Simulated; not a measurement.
# CH3NO2: rigid scan of one bond length from a Python script

The task is a rigid scan of one bond length, for CH3NO2. SMILES: N=C(O)O.

Program: the Python package of the program. Level of theory: MP2/cc-pVDZ. These are calculated values, not measurements.

### 1 The system

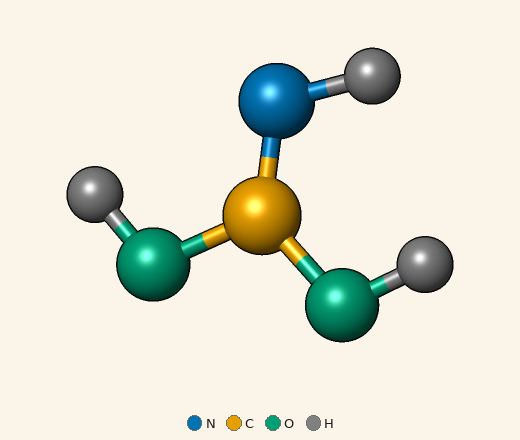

The starting structure, viewed from a chosen angle; nitrogen blue, carbon amber, oxygen teal, hydrogen grey.

No structure file is read: the coordinates are typed or built in the script.

### 2 The script

Contents of run_scan.py:

```python
"""Potential curve of CH3NO2 along one bond."""

import logging
import sys

import dft
import matplotlib.pyplot as plt
import numpy as np

logging.basicConfig(stream=sys.stdout, format="%(name)s: %(message)s")
log = logging.getLogger("dft_job")
log.setLevel(logging.INFO)

BASIS = "cc-pVDZ"
METHOD = "mp2"

molecule = (
    dft.Crystal.molecule()
    .atom("N", [-0.6034, 0.7014, 0.523])
    .atom("C", [0.1542, -0.1265, 0.0566])
    .atom("O", [1.0814, -0.6412, 0.8017])
    .atom("O", [0.2303, -0.5973, -1.1825])
    .atom("H", [-1.3149, 1.025, -0.2251])
    .atom("H", [1.0339, -0.215, 1.6884])
    .atom("H", [-0.5202, -0.2144, -1.7077])
)

symbols = [site.symbol for site in molecule.cartesian_sites]
start = np.array([site.position_ang for site in molecule.cartesian_sites])
axis = (start[4] - start[0]) / np.linalg.norm(start[4] - start[0])
moving = [4]
lengths, energies = [0.952, 0.995, 1.039, 1.082, 1.125, 1.168, 1.212, 1.277], []
for length in lengths:
    xyz = start.copy()
    xyz[moving] += (length - np.linalg.norm(start[4] - start[0])) * axis
    point = dft.Crystal.molecule()
    for symbol, place in zip(symbols, xyz):
        point = point.atom(symbol, place.tolist())
    setup = point.calculation()
    setup = setup.basis(gaussian=BASIS)
    setup = setup.correlation(METHOD)
    summary = setup.run(threads=1, backend="cpu").report
    energies.append(summary["free_energy_ev"])
    log.info(f"r = {length:6.3f} A  E = {energies[-1]:.5f} eV  <S^2> = {abs(summary['mean_field']['state']['spin_squared']):.3f}")

# quartic fit about the minimum
fit = np.polynomial.Polynomial.fit(lengths, np.array(energies) - min(energies), 4).convert()
roots = [r.real for r in fit.deriv().roots() if abs(r.imag) < 1e-9 and fit.deriv(2)(r.real) > 0]
r_e = min(roots, key=lambda r: abs(r - lengths[int(np.argmin(energies))]))
log.info(f"minimum of the fit at {r_e:.4f} A, force constant {fit.deriv(2)(r_e):.2f} eV/A^2")
plt.figure(figsize=(4.5, 3))
plt.plot(lengths, np.array(energies) - min(energies), "o-")
plt.xlabel("bond length (A)")
plt.ylabel("E - E(min) (eV)")
plt.tight_layout()
plt.savefig("scan.png", dpi=100)
```

### 3 The calls as engine input

The package turns the script's settings into the engine's input (first run):

```yaml
crystal:
  periodic: [false, false, false]
  atoms:
    - { symbol: "N", position_ang: [-0.6034, 0.7014, 0.523] }
    - { symbol: C, position_ang: [0.1542, -0.1265, 0.0566] }
    - { symbol: O, position_ang: [1.0814, -0.6412, 0.8017] }
    - { symbol: O, position_ang: [0.2303, -0.5973, -1.1825] }
    - { symbol: H, position_ang: [-1.2294471889025966, 0.9861348845100214, -0.135251443454719] }
    - { symbol: H, position_ang: [1.0339, -0.215, 1.6884] }
    - { symbol: H, position_ang: [-0.5202, -0.2144, -1.7077] }
basis:
  gaussian:
    orbitals: cc-pVDZ
correlation:
  method: mp2
```

### 4 Launch

On the command line:

```bash
$ python run_scan.py
```

The log of the run:

```text
dft_job: r =  0.952 A  E = -6652.00211 eV  <S^2> = 0.000
dft_job: r =  0.995 A  E = -6652.11404 eV  <S^2> = 0.000
dft_job: r =  1.039 A  E = -6652.12777 eV  <S^2> = 0.000
dft_job: r =  1.082 A  E = -6652.06655 eV  <S^2> = 0.000
dft_job: r =  1.125 A  E = -6651.94999 eV  <S^2> = 0.000
dft_job: r =  1.168 A  E = -6651.79244 eV  <S^2> = 0.000
dft_job: r =  1.212 A  E = -6651.60054 eV  <S^2> = 0.000
dft_job: r =  1.277 A  E = -6651.27967 eV  <S^2> = 0.000
dft_job: minimum of the fit at 1.0237 A, force constant 43.94 eV/A^2
```

Wall time 5.8 s (1 thread of Arm Neoverse V1, shared host); peak memory 0.21 GiB.

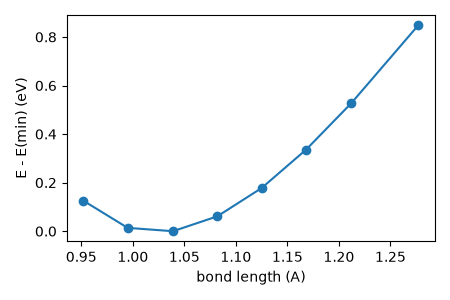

The script's own figure, scan.png.

### 5 Inputs of later runs

The engine's inputs for some of the other runs:

Run 2, against run 1:

```diff
@@ -8 +8 @@
-    - { symbol: H, position_ang: [-1.2294471889025966, 0.9861348845100214, -0.135251443454719] }
+    - { symbol: H, position_ang: [-1.257724530418155, 0.9989958089154111, -0.16498338890487965] }
```

Run 3, against run 1:

```diff
@@ -8 +8 @@
-    - { symbol: H, position_ang: [-1.2294471889025966, 0.9861348845100214, -0.135251443454719] }
+    - { symbol: H, position_ang: [-1.2866594845270987, 1.0121558245860423, -0.19540677494690442] }
```

Run 6, against run 1:

```diff
@@ -8 +8 @@
-    - { symbol: H, position_ang: [-1.2294471889025966, 0.9861348845100214, -0.135251443454719] }
+    - { symbol: H, position_ang: [-1.371491509073774, 1.050738597802211, -0.2846026112973863] }
```

### 6 The runs side by side

One row for each of the 8 runs:

```
run  distance (Å)  energy from run 3 (eV)  iterations in all  CPU time (s)
  1          0.95                  0.1257                 12          0.55
  2          0.99                  0.0137                 12          0.53
  3          1.04                  0.0000                 12          0.54
  4          1.08                  0.0612                 12          0.56
  5          1.12                  0.1778                 12          0.56
  6          1.17                  0.3353                 12          0.56
  7          1.21                  0.5272                 12          0.58
  8          1.28                  0.8481                 12          0.58
```

### 7 Outcome

| quantity | value |
| --- | --- |
| bond length at the fit's minimum | 1.0237 Å |
| runs compared | 8 |
| range of energy | 0.848 eV |
| lowest point, distance (Å) | 1.04 |

The curve has its lowest point inside the range, at 1.04. The ends stand 0.126 and 0.848 eV above it. The distance scanned is the script's pair 0, 4. Caveats:
- The rest of the molecule is held rigid at a force-field or estimated start geometry, and the basis set is modest; single-reference methods fail as a bond breaks.
- The orbitals are restricted, so S² is zero by construction.
